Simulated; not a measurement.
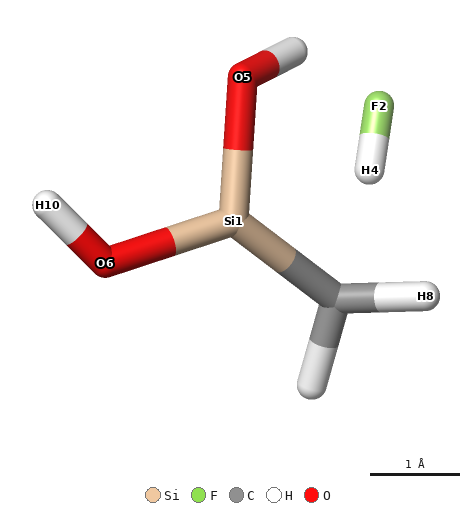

This is the input geometry for a relaxation of CH₅FO₂Si (started from a transition state, displaced along its imaginary mode). A stick model, seen at a tilt.

Computed with an electronic-structure code, RKS PBE0-D4/def2-TZVP.

Input file:
```yaml
crystal:
  periodic: [false, false, false]
  atoms:
    - {symbol: Si, position_ang: [-0.016477, 0.294816, 0.654573]}
    - {symbol: F, position_ang: [-0.676208, -0.943063, -1.856826]}
    - {symbol: C, position_ang: [1.151628, 0.154834, -0.567041]}
    - {symbol: H, position_ang: [-0.035793, -0.680607, -1.531854]}
    - {symbol: O, position_ang: [-1.607139, 0.214408, 0.306493]}
    - {symbol: O, position_ang: [0.177518, 0.207048, 2.252820]}
    - {symbol: H, position_ang: [2.146436, -0.156312, -0.288714]}
    - {symbol: H, position_ang: [1.128594, 1.013925, -1.278368]}
    - {symbol: H, position_ang: [-1.684778, -0.164198, -0.514307]}
    - {symbol: H, position_ang: [-0.583980, 0.059148, 2.823225]}
basis:
  gaussian: {orbitals: def2-TZVP}
hamiltonian: {xc: pbe0, dispersion: d4}
relax: {f_tol: 0.005, max_steps: 200}
```

Launched with:
```bash
dft run in.yaml --threads 4 --pin off --events-out ev --progress --plain --max-ram 9574MiB
```

Q: Where does the relaxation end?

A: The largest move after the best rigid fit is that of H9, 0.36 Å. Largest moves by element: H 0.36 Å, F 0.28 Å, O 0.26 Å, C 0.17 Å, Si 0.05 Å. Some distances before and after: F2–H4 0.765 → 0.966 Å, O5–H9 0.907 → 0.967 Å, C3–H8 1.116 → 1.085 Å, Si1–O5 1.630 → 1.617 Å. Bond angles that change, for instance: Si1–C3–H8 112.4° → 119.3°, Si1–O5–H9 107.3° → 113.1°, C3–Si1–O5 120.9° → 124.9°. Among other motions, groups turn about Si1–C3 by about 20°. After 13 accepted moves (14 points after the start) the energy has fallen by 1.920 eV. The largest force component goes from 16 to 0.0026 eV/Å. The line search rejected the trial step at point 3 of the run, counted from 0. Cost: 45 s on 4 threads of Arm Neoverse V1, with other jobs on the host.

The structure at the end:

```xyz
10

Si   -0.0283    0.3471    0.6621
F    -0.7141   -1.2219   -1.8545
C     1.1987    0.3092   -0.5158
H     0.0930   -0.9046   -1.4281
O    -1.6098    0.4718    0.3477
O     0.1924    0.0562    2.2332
H     2.2200    0.0930   -0.2283
H     1.0731    0.8786   -1.4308
H    -1.8469    0.1606   -0.5365
H    -0.5782   -0.1899    2.7511
```

The end point in the same view:

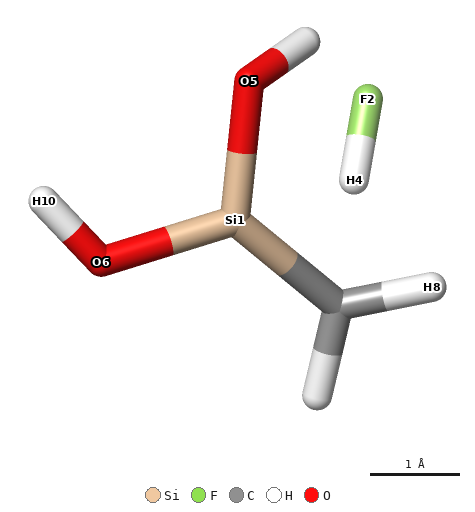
